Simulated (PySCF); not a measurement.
# C₂H₆BFN₂: core binding energies at several levels of theory, part 2 of 4

PySCF 2.14.0. Atoms count from 0.

### Step 4. X-ray photoelectron lines: PBE0, X2C

What the job is given:

```
{"job": {"kind": "xps", "xc": "PBE0"}, "charge": 0, "multiplicity": 1}
C      1.844899     0.759932    -0.427493
C      0.731714     0.101981    -0.753472
F      0.637868    -0.398037    -2.007431
B     -0.533365    -0.213474     0.149097
N     -0.664162     0.388435     1.420819
N     -1.471350    -1.118022    -0.386977
H      1.970993     1.163231     0.578191
H      2.655657     0.899754    -1.146962
H     -0.039269     1.107780     1.750626
H     -1.451140     0.228373     2.032754
H     -2.318753    -1.414280     0.074190
H     -1.320154    -1.532612    -1.295582
```

Level: delta-SCF UKS PBE0, pcX-2 on the ionised atom, pcseg-1 elsewhere, spin-free X2C.

The program printed:

```text
ground state, core basis on atom 0 (C), 145 functions
  cycle   1  E = -313.80843443  |g| = 5.62e-01
  cycle   2  E = -313.78871604  |g| = 6.64e-01
  cycle   3  E = -313.87409192  |g| = 7.90e-02
  cycle   4  E = -313.87544783  |g| = 2.67e-02
  cycle   5  E = -313.87560562  |g| = 9.81e-03
  cycle   6  E = -313.87562736  |g| = 2.61e-03
  cycle   7  E = -313.87562811  |g| = 9.25e-04
  cycle   8  E = -313.87562867  |g| = 1.50e-04
  E(ground) = -313.87548604 Eh
hole in C 1s of atom 0
  cycle   1  E = -302.66470946  |g| = 1.51e+00
  cycle   2  E = -301.84292970  |g| = 1.83e+00
  cycle   3  E = -303.09190630  |g| = 5.49e-01
  cycle   4  E = -303.19195199  |g| = 2.96e-01
  cycle   5  E = -303.22843648  |g| = 7.97e-02
  cycle   6  E = -303.23104334  |g| = 2.60e-02
  cycle   7  E = -303.23135321  |g| = 6.88e-03
  cycle   8  E = -303.23139299  |g| = 3.36e-03
  cycle   9  E = -303.23141126  |g| = 1.88e-03
  cycle  10  E = -303.23141706  |g| = 1.20e-03
  cycle  11  E = -303.23141938  |g| = 4.37e-04
  E(ion) = -303.23129725 Eh   <S^2> = 0.7736   hole on atom = 1.000   binding energy = 289.643 eV
ground state, core basis on atom 1 (C), 145 functions
  cycle   1  E = -313.87924332  |g| = 6.22e-02
  cycle   2  E = -313.87905901  |g| = 3.78e-02
  cycle   3  E = -313.87917148  |g| = 2.98e-02
  cycle   4  E = -313.87938052  |g| = 3.53e-03
  cycle   5  E = -313.87938256  |g| = 3.38e-04
  E(ground) = -313.87929722 Eh
hole in C 1s of atom 1
  cycle   1  E = -302.60392205  |g| = 1.51e+00
  cycle   2  E = -299.70560659  |g| = 2.58e+00
  cycle   3  E = -302.76134540  |g| = 9.85e-01
  cycle   4  E = -303.10149469  |g| = 3.90e-01
  cycle   5  E = -303.15366234  |g| = 1.41e-01
  cycle   6  E = -303.15959148  |g| = 6.18e-02
  cycle   7  E = -303.16126691  |g| = 1.24e-02
  cycle   8  E = -303.16138505  |g| = 6.42e-03
  cycle   9  E = -303.16144534  |g| = 3.68e-03
  cycle  10  E = -303.16149208  |g| = 2.75e-03
  cycle  11  E = -303.16152001  |g| = 1.10e-03
  cycle  12  E = -303.16152406  |g| = 5.59e-04
  cycle  13  E = -303.16152437  |g| = 1.44e-04
  E(ion) = -303.16147080 Eh   <S^2> = 0.8017   hole on atom = 1.000   binding energy = 291.647 eV
ground state, core basis on atom 2 (F), 145 functions
  cycle   1  E = -313.92538056  |g| = 1.11e-01
  cycle   2  E = -313.92516234  |g| = 5.25e-02
  cycle   3  E = -313.92520825  |g| = 5.02e-02
  cycle   4  E = -313.92556969  |g| = 2.79e-03
  cycle   5  E = -313.92557087  |g| = 8.16e-04
  cycle   6  E = -313.92557164  |g| = 1.55e-04
  E(ground) = -313.92545487 Eh
hole in F 1s of atom 2
  cycle   1  E = -287.60617711  |g| = 2.60e+00
  cycle   2  E = -287.60601819  |g| = 2.07e+00
  cycle   3  E = -288.43440104  |g| = 4.21e-01
  cycle   4  E = -288.44532473  |g| = 3.60e-01
  cycle   5  E = -288.51197400  |g| = 2.42e-02
  cycle   6  E = -288.51219413  |g| = 1.00e-02
  cycle   7  E = -288.51224458  |g| = 2.37e-03
  cycle   8  E = -288.51224619  |g| = 1.20e-03
  cycle   9  E = -288.51224744  |g| = 2.33e-04
  E(ion) = -288.51217836 Eh   <S^2> = 0.7555   hole on atom = 1.000   binding energy = 691.530 eV
ground state, core basis on atom 3 (B), 145 functions
  cycle   1  E = -313.87094296  |g| = 7.19e-02
  cycle   2  E = -313.87037558  |g| = 8.22e-02
  cycle   3  E = -313.87142405  |g| = 1.37e-02
  cycle   4  E = -313.87145209  |g| = 4.83e-03
  cycle   5  E = -313.87145886  |g| = 9.45e-04
  cycle   6  E = -313.87145833  |g| = 1.16e-04
  E(ground) = -313.87120033 Eh
hole in B 1s of atom 3
  cycle   1  E = -306.28489193  |g| = 1.19e+00
  cycle   2  E = -305.81332300  |g| = 1.40e+00
  cycle   3  E = -306.62635267  |g| = 3.50e-01
  cycle   4  E = -306.67700635  |g| = 1.55e-01
  cycle   5  E = -306.68808557  |g| = 5.22e-02
  cycle   6  E = -306.68937100  |g| = 1.50e-02
  cycle   7  E = -306.68947248  |g| = 5.29e-03
  cycle   8  E = -306.68948703  |g| = 2.08e-03
  cycle   9  E = -306.68949317  |g| = 1.17e-03
  cycle  10  E = -306.68949476  |g| = 7.56e-04
  cycle  11  E = -306.68949560  |g| = 1.92e-04
  E(ion) = -306.68926097 Eh   <S^2> = 0.7662   hole on atom = 1.000   binding energy = 195.431 eV
ground state, core basis on atom 4 (N), 145 functions
  cycle   1  E = -313.88617382  |g| = 7.23e-02
  cycle   2  E = -313.88615728  |g| = 1.64e-02
  cycle   3  E = -313.88611590  |g| = 2.18e-02
  cycle   4  E = -313.88621287  |g| = 1.06e-03
  cycle   5  E = -313.88621444  |g| = 1.53e-04
  E(ground) = -313.88602912 Eh
hole in N 1s of atom 4
  cycle   1  E = -298.34096813  |g| = 1.87e+00
  cycle   2  E = -298.10210143  |g| = 1.79e+00
  cycle   3  E = -298.99884926  |g| = 2.79e-01
  cycle   4  E = -299.01569843  |g| = 1.58e-01
  cycle   5  E = -299.02644003  |g| = 2.28e-02
  cycle   6  E = -299.02664894  |g| = 6.89e-03
  cycle   7  E = -299.02667466  |g| = 1.97e-03
  cycle   8  E = -299.02667662  |g| = 1.48e-03
  cycle   9  E = -299.02667721  |g| = 4.47e-04
  E(ion) = -299.02643668 Eh   <S^2> = 0.7596   hole on atom = 1.000   binding energy = 404.350 eV
```

It took 35 s on 1 thread of Arm Neoverse V2, shared host; peak memory 0.55 GiB.

Binding energies by hole, beside the orbital energy of the ground state; the difference holds orbital relaxation and, for a density functional, its self-interaction error:

| hole | stands for | environment | ΔSCF (eV) | −ε (eV) | ⟨S²⟩ |
| --- | --- | --- | --- | --- | --- |
| C1s on C0 | C0 | terminal =CH2 carbon | 289.64 | 278.1 | 0.774 |
| C1s on C1 | C1 | fully substituted alkene carbon bonded to F | 291.65 | 279.9 | 0.802 |
| F1s on F2 | F2 | vinylic fluorine | 691.53 | 674.4 | 0.756 |
| B1s on B3 | B3 | boron bonded to C, 2 N | 195.43 | 184.3 | 0.766 |
| N1s on N4 | N4, N5 | nitrogen bonded to B, 2 H | 404.35 | 391.1 | 0.760 |

Each hole run stands for the others of its class of like atoms.

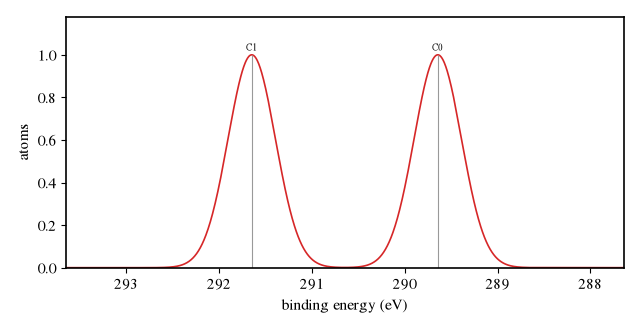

The C1s photoelectron lines, weighted by the number of atoms. Lines are broadened to a width of 0.60 eV (Gaussian).

### Step 5. Core-electron binding energies: PBE, X2C

Settings changed since step 4:

```diff
@@ -1,2 +1,2 @@
-{"job": {"kind": "xps", "xc": "PBE0"}, "charge": 0, "multiplicity": 1}
+{"job": {"kind": "xps", "xc": "PBE"}, "charge": 0, "multiplicity": 1}
 C      1.844899     0.759932    -0.427493
```

Method: delta-SCF UKS PBE, pcX-2 on the ionised atom, pcseg-1 elsewhere, spin-free X2C.

The program printed:

```text
ground state, core basis on atom 0 (C), 145 functions
  cycle   1  E = -313.75491184  |g| = 6.88e-01
  cycle   2  E = -313.61492851  |g| = 1.06e+00
  cycle   3  E = -313.85462937  |g| = 1.50e-01
  cycle   4  E = -313.86001198  |g| = 5.54e-02
  cycle   5  E = -313.86059180  |g| = 3.15e-02
  cycle   6  E = -313.86084126  |g| = 4.10e-03
  cycle   7  E = -313.86084441  |g| = 2.44e-03
  cycle   8  E = -313.86084596  |g| = 4.08e-04
  E(ground) = -313.86068210 Eh
hole in C 1s of atom 0
  cycle   1  E = -302.66720780  |g| = 1.52e+00
  cycle   2  E = -300.58036095  |g| = 2.30e+00
  cycle   3  E = -302.86750405  |g| = 8.63e-01
  cycle   4  E = -303.16232127  |g| = 4.04e-01
  cycle   5  E = -303.22004301  |g| = 1.72e-01
  cycle   6  E = -303.22807954  |g| = 1.14e-01
  cycle   7  E = -303.23456329  |g| = 3.00e-02
  cycle   8  E = -303.23501890  |g| = 6.29e-03
  cycle   9  E = -303.23503434  |g| = 3.79e-03
  cycle  10  E = -303.23503964  |g| = 1.03e-03
  cycle  11  E = -303.23504105  |g| = 4.99e-04
  E(ion) = -303.23490349 Eh   <S^2> = 0.7663   hole on atom = 1.000   binding energy = 289.142 eV
ground state, core basis on atom 1 (C), 145 functions
  cycle   1  E = -313.86386980  |g| = 7.76e-02
  cycle   2  E = -313.86299671  |g| = 6.83e-02
  cycle   3  E = -313.86319280  |g| = 5.87e-02
  cycle   4  E = -313.86400498  |g| = 1.84e-02
  cycle   5  E = -313.86407830  |g| = 1.09e-03
  cycle   6  E = -313.86407922  |g| = 3.37e-04
  E(ground) = -313.86395561 Eh
hole in C 1s of atom 1
  cycle   1  E = -302.60723959  |g| = 1.52e+00
  cycle   2  E = -298.91768014  |g| = 2.91e+00
  cycle   3  E = -302.26688825  |g| = 1.46e+00
  cycle   4  E = -303.01956228  |g| = 5.91e-01
  cycle   5  E = -303.08972722  |g| = 3.88e-01
  cycle   6  E = -303.14001142  |g| = 2.20e-01
  cycle   7  E = -303.16226171  |g| = 7.61e-02
  cycle   8  E = -303.16436841  |g| = 3.16e-02
  cycle   9  E = -303.16482781  |g| = 1.15e-02
  cycle  10  E = -303.16488823  |g| = 3.60e-03
  cycle  11  E = -303.16489861  |g| = 1.06e-03
  cycle  12  E = -303.16489920  |g| = 5.87e-04
  cycle  13  E = -303.16489994  |g| = 2.34e-04
  E(ion) = -303.16482175 Eh   <S^2> = 0.7782   hole on atom = 1.000   binding energy = 291.138 eV
ground state, core basis on atom 2 (F), 145 functions
  cycle   1  E = -313.90982364  |g| = 1.39e-01
  cycle   2  E = -313.90876047  |g| = 9.36e-02
  cycle   3  E = -313.90843847  |g| = 1.02e-01
  cycle   4  E = -313.91003085  |g| = 1.72e-02
  cycle   5  E = -313.91011307  |g| = 1.31e-03
  cycle   6  E = -313.91011308  |g| = 4.76e-04
  E(ground) = -313.90995174 Eh
hole in F 1s of atom 2
  cycle   1  E = -287.59657327  |g| = 2.62e+00
  cycle   2  E = -285.40570350  |g| = 2.89e+00
  cycle   3  E = -287.51550569  |g| = 1.37e+00
  cycle   4  E = -288.41485464  |g| = 4.54e-01
  cycle   5  E = -288.44250553  |g| = 3.36e-01
  cycle   6  E = -288.50012052  |g| = 1.16e-01
  cycle   7  E = -288.50587449  |g| = 3.16e-02
  cycle   8  E = -288.50634227  |g| = 5.45e-03
  cycle   9  E = -288.50634597  |g| = 4.75e-03
  cycle  10  E = -288.50635669  |g| = 5.61e-04
  cycle  11  E = -288.50635665  |g| = 1.45e-04
  E(ion) = -288.50626946 Eh   <S^2> = 0.7544   hole on atom = 1.000   binding energy = 691.269 eV
ground state, core basis on atom 3 (B), 145 functions
  cycle   1  E = -313.85692351  |g| = 7.21e-02
  cycle   2  E = -313.85586702  |g| = 9.20e-02
  cycle   3  E = -313.85709544  |g| = 3.10e-02
  cycle   4  E = -313.85720252  |g| = 1.60e-02
  cycle   5  E = -313.85727517  |g| = 2.30e-03
  cycle   6  E = -313.85727618  |g| = 3.36e-04
  E(ground) = -313.85696553 Eh
hole in B 1s of atom 3
  cycle   1  E = -306.28583570  |g| = 1.19e+00
  cycle   2  E = -304.81163039  |g| = 1.96e+00
  cycle   3  E = -306.54016604  |g| = 5.50e-01
  cycle   4  E = -306.64025170  |g| = 3.37e-01
  cycle   5  E = -306.68116818  |g| = 1.70e-01
  cycle   6  E = -306.69394319  |g| = 7.27e-02
  cycle   7  E = -306.69624477  |g| = 2.49e-02
  cycle   8  E = -306.69649607  |g| = 9.36e-03
  cycle   9  E = -306.69653282  |g| = 3.60e-03
  cycle  10  E = -306.69653933  |g| = 4.67e-04
  E(ion) = -306.69626603 Eh   <S^2> = 0.7643   hole on atom = 1.000   binding energy = 194.853 eV
ground state, core basis on atom 4 (N), 145 functions
  cycle   1  E = -313.87162996  |g| = 9.07e-02
  cycle   2  E = -313.87147750  |g| = 3.14e-02
  cycle   3  E = -313.87106377  |g| = 5.36e-02
  cycle   4  E = -313.87169398  |g| = 4.54e-03
  cycle   5  E = -313.87169800  |g| = 5.20e-04
  cycle   6  E = -313.87169746  |g| = 3.31e-04
  E(ground) = -313.87148538 Eh
hole in N 1s of atom 4
  cycle   1  E = -298.33831841  |g| = 1.88e+00
  cycle   2  E = -295.88365403  |g| = 2.63e+00
  cycle   3  E = -298.72388707  |g| = 7.86e-01
  cycle   4  E = -298.96500443  |g| = 3.89e-01
  cycle   5  E = -298.99805499  |g| = 2.42e-01
  cycle   6  E = -299.02235288  |g| = 8.03e-02
  cycle   7  E = -299.02499789  |g| = 3.76e-02
  cycle   8  E = -299.02578278  |g| = 8.13e-03
  cycle   9  E = -299.02581372  |g| = 2.40e-03
  cycle  10  E = -299.02581539  |g| = 9.86e-04
  cycle  11  E = -299.02581558  |g| = 3.50e-04
  E(ion) = -299.02552903 Eh   <S^2> = 0.7578   hole on atom = 1.000   binding energy = 403.979 eV
```

Run time: 19 s. Hardware: 1 thread of Arm Neoverse V2, shared host; peak memory 0.55 GiB.

Binding energies by hole, beside the orbital energy of the ground state; the difference holds orbital relaxation and, for a density functional, its self-interaction error:

| hole | stands for | environment | ΔSCF (eV) | −ε (eV) | ⟨S²⟩ |
| --- | --- | --- | --- | --- | --- |
| C1s on C0 | C0 | terminal =CH2 carbon | 289.14 | 268.7 | 0.766 |
| C1s on C1 | C1 | fully substituted alkene carbon bonded to F | 291.14 | 270.4 | 0.778 |
| F1s on F2 | F2 | vinylic fluorine | 691.27 | 660.4 | 0.754 |
| B1s on B3 | B3 | boron bonded to C, 2 N | 194.85 | 176.6 | 0.764 |
| N1s on N4 | N4, N5 | nitrogen bonded to B, 2 H | 403.98 | 380.3 | 0.758 |

Each hole run stands for the others of its class of like atoms.

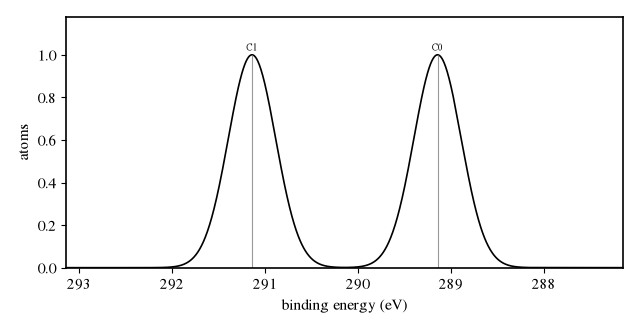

The C1s photoelectron lines, weighted by the number of atoms. Lines are broadened to a width of 0.60 eV (Gaussian).

(Part 2 of 4 ends here.)
